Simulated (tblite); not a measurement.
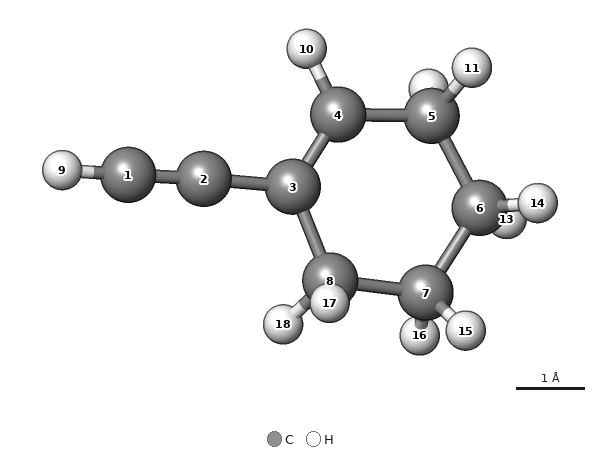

**Figure 1.** The starting structure (ball-and-stick view, seen at a tilt; atoms are numbered from 1 in the order of the input). Bond lengths as drawn: C–C 1.20 to 1.55 Å and C–H 1.05 to 1.10 Å.

Run report: C₈H₁₀, saddle-point search

- system: C₈H₁₀ (1-ethynylcyclohexene)
- method: GFN2-xTB saddle search (eigenvector following) and harmonic vibrations, gas phase (tblite 0.8.0)

**Input**
```
{"job": {"xc": "GFN2-xTB", "basis": "xTB", "kind": "saddle"}, "charge": 0, "multiplicity": 1}
C      3.610162     0.536635     0.167942
C      2.423136     0.358798     0.189123
C      1.021733     0.146793     0.167893
C      0.319918     0.095104     1.294963
C     -1.149467    -0.125137     1.376281
C     -1.902880    -0.239729     0.039476
C     -1.083860    -0.251903    -1.271441
C      0.426612     0.028613    -1.202990
H      4.647219     0.694805     0.167671
H      0.823050     0.205278     2.246463
H     -1.580634     0.687685     1.969874
H     -1.308626    -1.037745     1.961865
H     -2.515807    -1.141930     0.064335
H     -2.598834     0.600217    -0.016070
H     -1.533962     0.465197    -1.959423
H     -1.213309    -1.234417    -1.730431
H      0.646614     0.965863    -1.724348
H      0.968934    -0.754127    -1.741183
```

The first line tells a small driver script what to run in tblite; the rest is the geometry in Å.

Launched with:
```bash
OMP_NUM_THREADS=1 python <driver script> task.json out
```

**The program's output**
```
step      E/eV     max force
  0    -602.30706   0.3002
  1    -602.29428   0.0833
  2    -602.29200   0.0764
  3    -602.29244   0.0150
  4    -602.29265   0.0137
  5    -602.29349   0.0178
  6    -602.29708   0.0320
  7    -602.30594   0.0974
  8    -602.30032   0.0226
  9    -602.30603   0.0426
 10    -602.31324   0.0499
 11    -602.32191   0.0426
 12    -602.33588   0.0760
 13    -602.35218   0.0848
 14    -602.37041   0.0878
 15    -602.39009   0.0802
 16    -602.41690   0.0834
 17    -602.44398   0.1160
 18    -602.47161   0.0993
 19    -602.49672   0.1849
 20    -602.47506   0.0995
 21    -602.48568   0.0739
 22    -602.50562   0.1001
 23    -602.52411   0.1122
 24    -602.53716   0.1512
 25    -602.54732   0.1519
 26    -602.56246   0.0604
 27    -602.57461   0.1511
 28    -602.56718   0.0341
 29    -602.57405   0.0510
 30    -602.57935   0.0600
 31    -602.58306   0.0340
 32    -602.58503   0.1234
 33    -602.58438   0.0117
 34    -602.58524   0.0411
 35    -602.58486   0.0071
 36    -602.58524   0.0081
 37    -602.58530   0.0071
 38    -602.58530   0.0000
lowest wavenumbers (cm-1): -91.5 112.4 138.3 236.0 338.4 399.4
```

**Trajectory as extended XYZ (Å, eV, eV/Å), 12 frames, from step=0 to step=38**
```
18
Properties=species:S:1:pos:R:3:forces:R:3 step=0 energy=-602.30706
C     3.6102    0.5366    0.1679    0.0170   0.0040   0.0010
C     2.4231    0.3588    0.1891   -0.0180  -0.0180   0.0040
C     1.0217    0.1468    0.1679    0.0010   0.0110  -0.0140
C     0.3199    0.0951    1.2950   -0.0170   0.0040   0.0180
C    -1.1495   -0.1251    1.3763   -0.0060  -0.1600   0.0030
C    -1.9029   -0.2397    0.0395   -0.0300   0.2980  -0.0200
C    -1.0839   -0.2519   -1.2714    0.0320  -0.2960   0.0360
C     0.4266    0.0286   -1.2030   -0.0360   0.1580  -0.0310
H     4.6472    0.6948    0.1677   -0.0020  -0.0020   0.0030
H     0.8231    0.2053    2.2465    0.0110  -0.0030   0.0070
H    -1.5806    0.6877    1.9699    0.0050  -0.0010  -0.0190
H    -1.3086   -1.0377    1.9619    0.0070  -0.0110   0.0030
H    -2.5158   -1.1419    0.0643    0.0180   0.0140  -0.0010
H    -2.5988    0.6002   -0.0161    0.0010   0.0050   0.0010
H    -1.5340    0.4652   -1.9594    0.0030  -0.0030   0.0180
H    -1.2133   -1.2344   -1.7304    0.0090  -0.0160   0.0110
H     0.6466    0.9659   -1.7243    0.0080   0.0130  -0.0220
H     0.9689   -0.7541   -1.7412   -0.0020   0.0030   0.0040
18
Properties=species:S:1:pos:R:3:forces:R:3 step=3 energy=-602.29244
C     3.6109    0.5316    0.1771    0.0000  -0.0010   0.0000
C     2.4231    0.3572    0.1871    0.0000  -0.0010   0.0000
C     1.0205    0.1536    0.1624    0.0000   0.0000   0.0030
C     0.3218    0.0959    1.2915   -0.0020   0.0000   0.0010
C    -1.1499   -0.1059    1.3766   -0.0060   0.0010   0.0040
C    -1.8979   -0.2806    0.0434   -0.0050   0.0010   0.0050
C    -1.0917   -0.2141   -1.2744   -0.0010  -0.0010   0.0090
C     0.4274    0.0186   -1.2080    0.0000   0.0000   0.0080
H     4.6487    0.6842    0.1851    0.0000  -0.0010   0.0000
H     0.8292    0.2041    2.2414    0.0000   0.0000   0.0000
H    -1.5683    0.7485    1.9201    0.0040  -0.0070  -0.0060
H    -1.3279   -0.9810    2.0112    0.0000   0.0080  -0.0050
H    -2.4121   -1.2429    0.0706    0.0080   0.0070   0.0020
H    -2.6782    0.4809   -0.0050    0.0010  -0.0070   0.0010
H    -1.5231    0.5773   -1.8889   -0.0040   0.0080  -0.0050
H    -1.2618   -1.1465   -1.8143   -0.0040  -0.0120  -0.0080
H     0.6840    0.9238   -1.7665    0.0020   0.0110  -0.0040
H     0.9451   -0.8048   -1.7094    0.0070  -0.0060  -0.0060
18
Properties=species:S:1:pos:R:3:forces:R:3 step=6 energy=-602.29708
C     3.6152    0.4991    0.1773    0.0010  -0.0050   0.0000
C     2.4268    0.3288    0.1883   -0.0020  -0.0050  -0.0010
C     1.0217    0.1438    0.1633    0.0000  -0.0010  -0.0090
C     0.3239    0.0779    1.2927   -0.0080  -0.0030   0.0050
C    -1.1537   -0.0793    1.3746   -0.0080   0.0040   0.0110
C    -1.8946   -0.3000    0.0442   -0.0060  -0.0040   0.0070
C    -1.0893   -0.2276   -1.2737    0.0050  -0.0020  -0.0060
C     0.4212    0.0583   -1.2082    0.0060   0.0070  -0.0100
H     4.6539    0.6461    0.1847    0.0010  -0.0050   0.0000
H     0.8345    0.1596    2.2435   -0.0010  -0.0070  -0.0040
H    -1.5503    0.8137    1.8718    0.0110  -0.0100  -0.0190
H    -1.3643   -0.9167    2.0491   -0.0020   0.0280  -0.0090
H    -2.3728   -1.2803    0.0856    0.0110   0.0050   0.0040
H    -2.7027    0.4315   -0.0150    0.0050  -0.0150   0.0010
H    -1.5455    0.5377   -1.9042    0.0010  -0.0100   0.0010
H    -1.2270   -1.1758   -1.7963    0.0070   0.0030   0.0050
H     0.6406    1.0019   -1.7194   -0.0120  -0.0100   0.0190
H     0.9624   -0.7188   -1.7584   -0.0100   0.0300   0.0050
18
Properties=species:S:1:pos:R:3:forces:R:3 step=10 energy=-602.31324
C     3.6197    0.4576    0.1771    0.0010  -0.0100   0.0000
C     2.4307    0.2914    0.1879   -0.0020  -0.0090  -0.0010
C     1.0227    0.1310    0.1639    0.0010  -0.0020  -0.0120
C     0.3260    0.0532    1.2935   -0.0090  -0.0050   0.0070
C    -1.1576   -0.0438    1.3690   -0.0090   0.0090   0.0130
C    -1.8890   -0.3267    0.0456   -0.0060  -0.0080   0.0090
C    -1.0854   -0.2436   -1.2723    0.0070  -0.0040  -0.0080
C     0.4106    0.1093   -1.2054    0.0060   0.0140  -0.0130
H     4.6593    0.5981    0.1842    0.0010  -0.0120   0.0000
H     0.8397    0.0980    2.2450   -0.0020  -0.0140  -0.0050
H    -1.5229    0.8965    1.7994    0.0150  -0.0060  -0.0300
H    -1.4115   -0.8256    2.0931   -0.0050   0.0410  -0.0080
H    -2.3170   -1.3289    0.1072    0.0180   0.0020   0.0060
H    -2.7325    0.3628   -0.0256    0.0030  -0.0240   0.0000
H    -1.5705    0.4881   -1.9212    0.0010  -0.0180   0.0010
H    -1.1794   -1.2081   -1.7745    0.0140   0.0030   0.0090
H     0.5804    1.0948   -1.6529   -0.0200  -0.0070   0.0290
H     0.9767   -0.6040   -1.8140   -0.0130   0.0480   0.0040
18
Properties=species:S:1:pos:R:3:forces:R:3 step=13 energy=-602.35218
C     3.6244    0.3981    0.1745    0.0010  -0.0160  -0.0010
C     2.4342    0.2395    0.1853   -0.0050  -0.0130  -0.0020
C     1.0230    0.1153    0.1647    0.0010   0.0000  -0.0210
C     0.3269    0.0213    1.2944   -0.0170  -0.0040   0.0140
C    -1.1615    0.0064    1.3563   -0.0180   0.0180   0.0230
C    -1.8789   -0.3648    0.0479   -0.0110  -0.0140   0.0180
C    -1.0783   -0.2649   -1.2694    0.0140  -0.0070  -0.0150
C     0.3922    0.1802   -1.1959    0.0100   0.0250  -0.0210
H     4.6652    0.5284    0.1810    0.0010  -0.0210  -0.0020
H     0.8423    0.0118    2.2458   -0.0080  -0.0200  -0.0130
H    -1.4828    1.0028    1.6868    0.0250  -0.0260  -0.0490
H    -1.4728   -0.6909    2.1420   -0.0010   0.0690  -0.0260
H    -2.2338   -1.3933    0.1410    0.0300   0.0120   0.0110
H    -2.7691    0.2624   -0.0370    0.0110  -0.0390   0.0020
H    -1.5991    0.4197   -1.9421    0.0040  -0.0280   0.0030
H    -1.1084   -1.2470   -1.7457    0.0230   0.0120   0.0140
H     0.4895    1.2128   -1.5515   -0.0330  -0.0260   0.0480
H     0.9869   -0.4379   -1.8780   -0.0280   0.0780   0.0180
18
Properties=species:S:1:pos:R:3:forces:R:3 step=17 energy=-602.44398
C     3.6276    0.2898    0.1640   -0.0050  -0.0250  -0.0040
C     2.4341    0.1557    0.1764   -0.0050  -0.0140  -0.0050
C     1.0197    0.0994    0.1684    0.0050   0.0110  -0.0260
C     0.3217   -0.0132    1.2971   -0.0200   0.0060   0.0180
C    -1.1658    0.0937    1.3219   -0.0360   0.0310   0.0200
C    -1.8516   -0.4390    0.0548   -0.0210  -0.0260   0.0340
C    -1.0642   -0.2917   -1.2631    0.0230  -0.0070  -0.0150
C     0.3547    0.2937   -1.1651    0.0100   0.0460  -0.0280
H     4.6714    0.3946    0.1670   -0.0020  -0.0340  -0.0060
H     0.8296   -0.1164    2.2461   -0.0160  -0.0180  -0.0160
H    -1.4212    1.1528    1.4642    0.0240  -0.0580  -0.0550
H    -1.5597   -0.4455    2.1900    0.0090   0.0800  -0.0520
H    -2.0617   -1.5007    0.2086    0.0430   0.0430   0.0100
H    -2.8181    0.0626   -0.0442    0.0400  -0.0630   0.0070
H    -1.6336    0.3313   -1.9561    0.0060  -0.0280   0.0050
H    -0.9923   -1.2814   -1.7195    0.0270   0.0210   0.0130
H     0.3286    1.3720   -1.3669   -0.0340  -0.0580   0.0530
H     0.9807   -0.1576   -1.9435   -0.0490   0.0930   0.0490
18
Properties=species:S:1:pos:R:3:forces:R:3 step=20 energy=-602.47506
C     3.6251    0.2576    0.1603    0.0210  -0.0250  -0.0050
C     2.4315    0.1267    0.1747   -0.0240  -0.0130   0.0000
C     1.0174    0.0925    0.1725   -0.0090  -0.0030   0.0070
C     0.3169   -0.0198    1.3004   -0.0260   0.0160   0.0200
C    -1.1682    0.1269    1.3052   -0.0380   0.0280   0.0270
C    -1.8348   -0.4744    0.0607   -0.0340  -0.0220   0.0180
C    -1.0640   -0.2861   -1.2613   -0.0310  -0.0180   0.0380
C     0.3439    0.3188   -1.1512    0.0040   0.0040   0.0410
H     4.6691    0.3581    0.1610    0.0110  -0.0400  -0.0080
H     0.8174   -0.1560    2.2484   -0.0140  -0.0040  -0.0060
H    -1.4017    1.1988    1.3686    0.0180  -0.0730  -0.0510
H    -1.5904   -0.3468    2.1975    0.0210   0.0750  -0.0620
H    -1.9698   -1.5455    0.2361    0.0540   0.0590   0.0030
H    -2.8340   -0.0394   -0.0361    0.0580  -0.0730   0.0060
H    -1.6440    0.3451   -1.9360   -0.0270   0.0000  -0.0070
H    -0.9795   -1.2617   -1.7411    0.0160  -0.0310  -0.0080
H     0.2946    1.3981   -1.3152   -0.0320   0.0840   0.0320
H     0.9704   -0.0929   -1.9446    0.0340   0.0370  -0.0440
18
Properties=species:S:1:pos:R:3:forces:R:3 step=24 energy=-602.53716
C     3.6188    0.1616    0.1564   -0.0180  -0.0260  -0.0030
C     2.4202    0.0854    0.1826    0.0170  -0.0040   0.0010
C     1.0063    0.1055    0.1867    0.0000   0.0060   0.0130
C     0.2978    0.0276    1.3137   -0.0040   0.0160  -0.0110
C    -1.1854    0.1869    1.2718   -0.0380   0.0020  -0.0200
C    -1.7775   -0.5664    0.0761   -0.0500  -0.0510  -0.0100
C    -1.0775   -0.2507   -1.2579   -0.0550  -0.0280  -0.0080
C     0.3314    0.3597   -1.1325   -0.0160   0.0070   0.0090
H     4.6666    0.2157    0.1482   -0.0060  -0.0400  -0.0050
H     0.7808   -0.1281    2.2667   -0.0060   0.0060   0.0040
H    -1.4263    1.2535    1.1885   -0.0010  -0.0300  -0.0280
H    -1.6375   -0.1830    2.1945   -0.0040   0.0290  -0.0140
H    -1.7011   -1.6401    0.2825    0.0380   0.1270  -0.0230
H    -2.8433   -0.3245   -0.0055    0.1280  -0.0800   0.0090
H    -1.6918    0.4413   -1.8412    0.0240  -0.0510   0.0530
H    -1.0110   -1.1774   -1.8344    0.0000   0.0600   0.0320
H     0.2649    1.4451   -1.2554   -0.0170   0.0330   0.0140
H     0.9646   -0.0121   -1.9406    0.0090   0.0220  -0.0140
18
Properties=species:S:1:pos:R:3:forces:R:3 step=27 energy=-602.57461
C     3.6076    0.0551    0.1475   -0.1330  -0.0140   0.0030
C     2.4055    0.0687    0.1866    0.1510   0.0000  -0.0060
C     0.9940    0.1482    0.1965    0.0250   0.0150  -0.0130
C     0.2800    0.0914    1.3218   -0.0090   0.0090  -0.0010
C    -1.2052    0.2252    1.2473   -0.0240   0.0020  -0.0140
C    -1.7199   -0.6303    0.0852   -0.0060  -0.0190   0.0270
C    -1.0788   -0.2350   -1.2507    0.0200   0.0110  -0.0150
C     0.3148    0.4159   -1.1194   -0.0040   0.0310  -0.0310
H     4.6575    0.0357    0.1293   -0.0530  -0.0230  -0.0010
H     0.7509   -0.0712    2.2795   -0.0050   0.0080  -0.0020
H    -1.4749    1.2735    1.0736    0.0020  -0.0330  -0.0060
H    -1.6714   -0.0911    2.1821    0.0000   0.0110  -0.0150
H    -1.4888   -1.6758    0.3085    0.0090   0.0500  -0.0040
H    -2.8068   -0.5403    0.0103    0.0550  -0.0280   0.0090
H    -1.7328    0.4655   -1.7748    0.0100  -0.0130   0.0100
H    -1.0015   -1.1284   -1.8738    0.0070   0.0260   0.0050
H     0.2099    1.5045   -1.2097   -0.0020  -0.0660   0.0070
H     0.9599    0.0884   -1.9397   -0.0440   0.0310   0.0460
18
Properties=species:S:1:pos:R:3:forces:R:3 step=31 energy=-602.58306
C     3.5961    0.0060    0.1456   -0.0300  -0.0060   0.0010
C     2.3972    0.0716    0.1891    0.0340   0.0000  -0.0010
C     0.9882    0.1770    0.2000    0.0030   0.0040   0.0000
C     0.2721    0.1288    1.3248   -0.0040   0.0050  -0.0010
C    -1.2149    0.2353    1.2397   -0.0040  -0.0010  -0.0050
C    -1.6900   -0.6561    0.0887   -0.0030  -0.0100   0.0020
C    -1.0784   -0.2240   -1.2483   -0.0050  -0.0020   0.0010
C     0.3090    0.4383   -1.1174   -0.0020   0.0040   0.0010
H     4.6433   -0.0548    0.1239   -0.0110  -0.0110  -0.0010
H     0.7402   -0.0270    2.2848   -0.0020   0.0050   0.0000
H    -1.5082    1.2715    1.0404   -0.0020  -0.0060  -0.0040
H    -1.6819   -0.0729    2.1761   -0.0010   0.0030  -0.0010
H    -1.3937   -1.6836    0.3141    0.0050   0.0180  -0.0030
H    -2.7795   -0.6325    0.0185    0.0230  -0.0110   0.0020
H    -1.7494    0.4814   -1.7427    0.0010  -0.0050   0.0060
H    -1.0009   -1.1000   -1.8946    0.0010   0.0050   0.0010
H     0.1940    1.5235   -1.2072   -0.0030   0.0030   0.0010
H     0.9568    0.1176   -1.9353   -0.0010   0.0050   0.0000
18
Properties=species:S:1:pos:R:3:forces:R:3 step=34 energy=-602.58524
C     3.5872   -0.0317    0.1449   -0.0340   0.0020   0.0010
C     2.3912    0.0747    0.1903    0.0410  -0.0030  -0.0010
C     0.9840    0.1998    0.2017    0.0050   0.0010   0.0000
C     0.2668    0.1570    1.3261   -0.0030   0.0010  -0.0010
C    -1.2214    0.2417    1.2348   -0.0020  -0.0020  -0.0040
C    -1.6682   -0.6736    0.0908   -0.0040  -0.0060   0.0020
C    -1.0776   -0.2182   -1.2466   -0.0030  -0.0020   0.0010
C     0.3043    0.4568   -1.1165   -0.0010   0.0010   0.0000
H     4.6320   -0.1251    0.1215   -0.0130  -0.0010   0.0000
H     0.7336    0.0071    2.2877   -0.0010   0.0010   0.0000
H    -1.5333    1.2690    1.0191    0.0010  -0.0060   0.0000
H    -1.6876   -0.0629    2.1726    0.0000   0.0010   0.0000
H    -1.3278   -1.6872    0.3177   -0.0040   0.0160  -0.0030
H    -2.7577   -0.6955    0.0236    0.0180  -0.0010   0.0010
H    -1.7621    0.4871   -1.7222    0.0020  -0.0030   0.0020
H    -0.9975   -1.0837   -1.9064    0.0000   0.0020   0.0010
H     0.1787    1.5410   -1.2046    0.0000  -0.0010   0.0000
H     0.9555    0.1436   -1.9345   -0.0010   0.0010   0.0010
18
Properties=species:S:1:pos:R:3:forces:R:3 step=38 energy=-602.58530
C     3.5850   -0.0378    0.1452    0.0000   0.0000   0.0000
C     2.3901    0.0758    0.1906    0.0000   0.0000   0.0000
C     0.9833    0.2039    0.2018    0.0000   0.0000   0.0000
C     0.2659    0.1621    1.3262    0.0000   0.0000   0.0000
C    -1.2224    0.2422    1.2342    0.0000   0.0000   0.0000
C    -1.6642   -0.6763    0.0912    0.0000   0.0000   0.0000
C    -1.0777   -0.2168   -1.2463    0.0000   0.0000   0.0000
C     0.3037    0.4594   -1.1168    0.0000   0.0000   0.0000
H     4.6291   -0.1367    0.1218    0.0000   0.0000   0.0000
H     0.7327    0.0137    2.2880    0.0000   0.0000   0.0000
H    -1.5379    1.2678    1.0166    0.0000   0.0000   0.0000
H    -1.6881   -0.0627    2.1721    0.0000   0.0000   0.0000
H    -1.3166   -1.6870    0.3178    0.0000   0.0000   0.0000
H    -2.7531   -0.7057    0.0246    0.0000   0.0000   0.0000
H    -1.7643    0.4889   -1.7180    0.0000   0.0000   0.0000
H    -0.9981   -1.0803   -1.9088    0.0000   0.0000   0.0000
H     0.1773    1.5434   -1.2058    0.0000   0.0000   0.0000
H     0.9553    0.1460   -1.9343    0.0000   0.0000   0.0000
```

**Key numbers**

| quantity | value |
| --- | --- |
| outcome | converged |
| total energy | −602.5853 eV |
| point group | C1 |
| hardware | 1 CPU thread, shared host |
| wall time | 9.7 s |
| peak memory | 0.2 GiB |

Hardware: one thread of Intel Xeon at 2.6 GHz. The machine was shared with other jobs.
